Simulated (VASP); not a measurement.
# Ir(110), layer by layer

A slab of 9 layers with Ir(110) faces, relaxed. Calculated in VASP with the PBEsol functional (a plane-wave cutoff of 320 eV and 8 × 11 × 1 k-points). The curves give the density of states an atom of a layer. Energies come in steps of 0.2 eV.

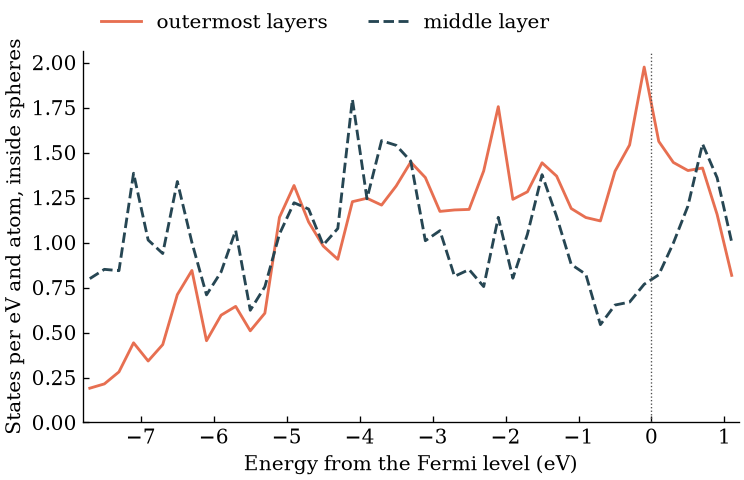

On average between −2 and 0 eV the outermost layers have 1.4 states per eV and atom, the middle layer 0.87. Between 0 and 1 eV the outermost layers have 1.4 states per eV and atom on average, the middle layer 1.2. The clean Ir(110) surface reconstructs in reality, which this small cell leaves out. Spin–orbit coupling is left out.

Cost of the run (VASP, SCF, PBEsol, Ir, 9 atoms, k-mesh 8×11×1, cutoff 320 eV): 42 s of wall time on 4 MPI ranks of Intel Xeon 6975P-C (Granite Rapids), shared host.
